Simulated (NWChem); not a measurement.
Run report: BH3O2 (charge +1), single-point calculation

The run: single-point calculation of BH3O2, charge +1, multiplicity 2. Method and program: HF/def2-TZVP, UHF (NWChem 7.3.0).

The run did not end well. The geometry is that of the parent species in another charge or spin state. The geometry comes from this level: PBE0-D4/def2-TZVP.

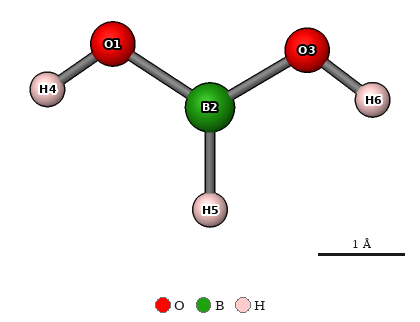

**Figure 1.** The input geometry (ball-and-stick view, seen at a tilt; atoms are numbered from 1 in the order of the input). Bond lengths as drawn: B–H 1.20 Å, B–O 1.36 Å and H–O 0.96 Å.

**Input**
```
start run
memory total 2200 mb
charge 1

geometry units angstrom noautosym nocenter noautoz
  O    -1.176200   -0.524500   -0.251800
  B     0.049500    0.028100   -0.072900
  O     0.580600   -0.053800    1.172500
  H    -1.494700   -0.433500   -1.150600
  H     0.637800    0.565600   -0.976100
  H     1.445200    0.354100    1.232800
end

basis spherical bse
  * library def2-TZVP
end

scf
  doublet
  uhf
  thresh 1e-08
  maxiter 80
  print medium
end

task scf energy
```

Launched with:
```bash
nwchem run.nw > run.out
```

**Log**
```
Northwest Computational Chemistry Package (NWChem) 7.3.0
             --------------------------------------------------------

           Job information
           ---------------

    nwchem branch   = 7.3.0
    use scalapack   = T
    input           = run.nw
    prefix          = run.
    data base       = ./run.db
    status          = startup
    nproc           =        1

           Memory information
           ------------------

    heap     =     72089596 doubles =      550.0 Mbytes
    stack    =     72089601 doubles =      550.0 Mbytes
    global   =    144179200 doubles =     1100.0 Mbytes (distinct from heap & stack)
    total    =    288358397 doubles =     2200.0 Mbytes
    verify   = yes
    hardfail = no

           Directory information
           ---------------------

  0 permanent = .
  0 scratch   = .

                                NWChem Input Module
                                -------------------

 Scaling coordinates for geometry "geometry" by  1.889725989
 (inverse scale =  0.529177249)

                             Geometry "geometry" -> ""
                             -------------------------

 Output coordinates in angstroms (scale by  1.889725989 to convert to a.u.)

  No.       Tag          Charge          X              Y              Z
 ---- ---------------- ---------- -------------- -------------- --------------
    1 O                    8.0000    -1.17620000    -0.52450000    -0.25180000
    2 B                    5.0000     0.04950000     0.02810000    -0.07290000
    3 O                    8.0000     0.58060000    -0.05380000     1.17250000
    4 H                    1.0000    -1.49470000    -0.43350000    -1.15060000
    5 H                    1.0000     0.63780000     0.56560000    -0.97610000
    6 H                    1.0000     1.44520000     0.35410000     1.23280000

      Atomic Mass
      -----------

      O                 15.994910
      B                 11.009310
      H                  1.007825

 Effective nuclear repulsion energy (a.u.)      66.7052493630

            Nuclear Dipole moment (a.u.)
            ----------------------------
        X                 Y               Z
 ---------------- ---------------- ----------------
    -7.4247334091    -7.5583370365    11.5409345575

            XYZ format geometry
            -------------------
     6
 geometry
 O                    -1.17620000    -0.52450000    -0.25180000
 B                     0.04950000     0.02810000    -0.07290000
 O                     0.58060000    -0.05380000     1.17250000
 H                    -1.49470000    -0.43350000    -1.15060000
 H                     0.63780000     0.56560000    -0.97610000
 H                     1.44520000     0.35410000     1.23280000

 ==============================================================================
                                internuclear distances
 ------------------------------------------------------------------------------
       center one      |      center two      | atomic units |  angstroms
 ------------------------------------------------------------------------------
    2 B                |   1 O                |     2.56315  |     1.35636
    3 O                |   2 B                |     2.56321  |     1.35639
    4 H                |   1 O                |     1.81016  |     0.95790
    5 H                |   2 B                |     2.27614  |     1.20448
    6 H                |   3 O                |     1.81015  |     0.95789
 ------------------------------------------------------------------------------
                         number of included internuclear distances:          5
 ==============================================================================

 ==============================================================================
                                 internuclear angles
 ------------------------------------------------------------------------------
        center 1       |       center 2       |       center 3       |  degrees
 ------------------------------------------------------------------------------
    2 B                |   1 O                |   4 H                |   112.68
    1 O                |   2 B                |   3 O                |   116.77
    1 O                |   2 B                |   5 H                |   121.62
    3 O                |   2 B                |   5 H                |   121.61
    2 B                |   3 O                |   6 H                |   112.68
 ------------------------------------------------------------------------------
                            number of included internuclear angles:          5
 ==============================================================================

 Summary of "ao basis" -> "" (spherical)
 ------------------------------------------------------------------------------
       Tag                 Description            Shells   Functions and Types
 ---------------- ------------------------------  ------  ---------------------
 *                         def2-TZVP                  on all atoms

                      Basis "ao basis" -> "ao basis" (spherical)
                      -----
  [basis functions not shown]

 Summary of "ao basis" -> "ao basis" (spherical)
 ------------------------------------------------------------------------------
       Tag                 Description            Shells   Functions and Types
 ---------------- ------------------------------  ------  ---------------------
 O                         def2-TZVP                11       31   5s3p2d1f
 B                         def2-TZVP                11       31   5s3p2d1f
 H                         def2-TZVP                 4        6   3s1p

                                 NWChem SCF Module
                                 -----------------

  ao basis        = "ao basis"
  functions       =   111
  atoms           =     6
  alpha electrons =    12
  beta  electrons =    11
  charge          =   1.00
  wavefunction    = UHF
  input vectors   = atomic
  output vectors  = ./run.movecs
  use symmetry    = F
  symmetry adapt  = F

 Summary of "ao basis" -> "ao basis" (spherical)
 ------------------------------------------------------------------------------
       Tag                 Description            Shells   Functions and Types
 ---------------- ------------------------------  ------  ---------------------
 O                         def2-TZVP                11       31   5s3p2d1f
 B                         def2-TZVP                11       31   5s3p2d1f
 H                         def2-TZVP                 4        6   3s1p

 Forming initial guess at       0.1s

      Superposition of Atomic Density Guess
      -------------------------------------

 Sum of atomic energies:        -175.60275495

 Renormalizing density from      24.00 to     23

      Non-variational initial energy
      ------------------------------

 Total energy =    -171.695368
 1-e energy   =    -356.097156
 2-e energy   =     117.696539
 HOMO         =      -0.784105
 LUMO         =      -0.279089

 Starting SCF solution at       0.4s

 ----------------------------------------------
         Quadratically convergent UHF

 Convergence threshold     :          1.000E-08
 Maximum no. of iterations :           80
 Integral*density screening:          1.000E-10
 ----------------------------------------------

              iter       energy          gnorm     gmax       time
             ----- ------------------- --------- --------- --------
                 1     -175.5793500891  1.89D+00  3.02D-01      1.8
                 2     -175.8769770901  3.18D-01  9.62D-02      4.7
                 3     -175.8981072721  2.08D-02  5.40D-03      9.4
                 4     -175.8983659776  6.92D-04  2.39D-04     15.8
  ga_iter_lsolve: convergence stagnant ... aborting solve

 Disabled NR: increased maxiter to  90

                 5     -175.8983661550  4.10D-04  9.84D-05     23.0
                 6     -175.8983661953  3.21D-04  4.85D-05     25.1
                 7     -175.8983662159  2.02D-04  3.97D-05     27.5
                 8     -175.8983662328  2.72D-04  6.30D-05     29.8
                 9     -175.8983664397  1.86D-03  3.77D-04     34.2
                10     -175.8983713485  1.22D-02  3.50D-03     40.7
                11     -175.8983716662  1.40D-02  4.09D-03     52.5
                12     -175.8984017784  2.16D-02  8.68D-03     59.1
                13     -175.8984480747  2.71D-02  1.38D-02     64.8
                14     -175.8988559367  4.01D-02  2.38D-02     67.7
                15     -175.9001599072  5.69D-02  3.50D-02     70.0
                16     -175.9030972486  6.43D-02  2.37D-02     73.9
                17     -175.9050837047  4.44D-02  6.57D-03     76.3
                18     -175.9053629283  1.72D-02  2.96D-03     77.3
                19     -175.9054483262  1.31D-02  2.82D-03     79.3
                20     -175.9054847158  7.63D-03  1.23D-03     81.5
                21     -175.9055092066  5.93D-03  1.34D-03     84.0
                22     -175.9055232066  6.96D-03  1.52D-03     86.1
                23     -175.9055446086  1.08D-02  1.88D-03     88.6
                24     -175.9056979669  3.58D-02  7.05D-03     91.8
                25     -175.9059530462  5.95D-02  1.50D-02     92.8
                26     -175.9064985549  8.58D-02  2.19D-02     95.7
                27     -175.9093394698  1.48D-01  2.60D-02     98.6
                28     -175.9140988143  1.83D-01  3.56D-02    102.1
                29     -175.9222295490  1.32D-01  2.66D-02    104.1
                30     -175.9254434376  6.87D-02  1.16D-02    106.2
                31     -175.9263139568  3.61D-02  5.12D-03    108.6
                32     -175.9265145366  1.56D-02  1.99D-03    110.8
                33     -175.9265549756  8.14D-03  1.88D-03    113.0
                34     -175.9265670175  4.07D-03  1.00D-03    114.1
                35     -175.9265728845  3.79D-03  1.12D-03    116.6
                36     -175.9265778029  3.96D-03  8.33D-04    119.5
                37     -175.9265838600  3.73D-03  5.25D-04    122.5
                38     -175.9265861708  2.34D-03  4.02D-04    125.5
                39     -175.9265874044  1.73D-03  3.59D-04    128.5
                40     -175.9265881429  1.42D-03  3.51D-04    131.6
                41     -175.9265888964  1.34D-03  1.75D-04    134.6
                42     -175.9265893706  9.43D-04  1.68D-04    138.0
                43     -175.9265895503  6.51D-04  8.50D-05    140.3
                44     -175.9265896173  3.38D-04  4.52D-05    141.3
                45     -175.9265896392  1.96D-04  2.90D-05    143.3
                46     -175.9265896447  8.78D-05  1.27D-05    145.2
                47     -175.9265896458  4.25D-05  6.07D-06    146.3
                48     -175.9265896463  2.68D-05  5.95D-06    148.2
                49     -175.9265896464  2.28D-05  3.81D-06    150.2
                50     -175.9265896465  1.75D-05  2.29D-06    152.2
                51     -175.9265896466  1.20D-05  1.78D-06    154.1
                52     -175.9265896467  7.24D-06  1.12D-06    156.1
                53     -175.9265896467  3.43D-06  5.58D-07    158.1
                54     -175.9265896467  1.95D-06  3.27D-07    160.1
```

**Outcome**

```tsv
quantity	value
outcome	stopped at the time limit
basis functions	111
hardware	1 thread of Intel Xeon (Granite Rapids), 12 GiB of memory available, shared host
wall time	2.7 min
peak memory	0.11 GiB
```

The run was cut off by its time limit, so the output is incomplete.
